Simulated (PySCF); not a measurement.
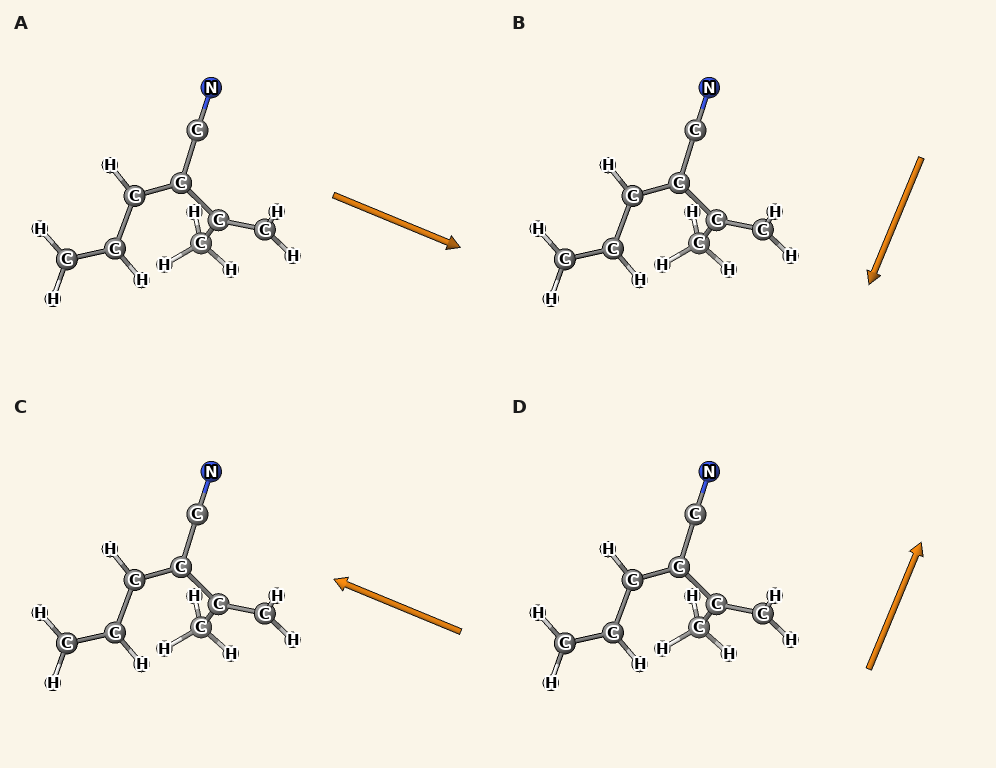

The same molecule four times, each with an arrow. Geometry: an image of a reaction path computed with GFN2-xTB, not a minimum. Properties computed with PBE0/pcSseg-1, gas phase (PySCF 2.14.0).

Which arrow points along the dipole moment, from the negative to the positive end?

Answer. B. The dipole moment is 4.66 D.

The PBE0/pcSseg-1 NMR shielding run behind this (18 atoms in its input) took 41 s of wall time on one thread of Intel Xeon Platinum 8375C, with a peak memory of 0.89 GiB. The host was shared with other jobs.
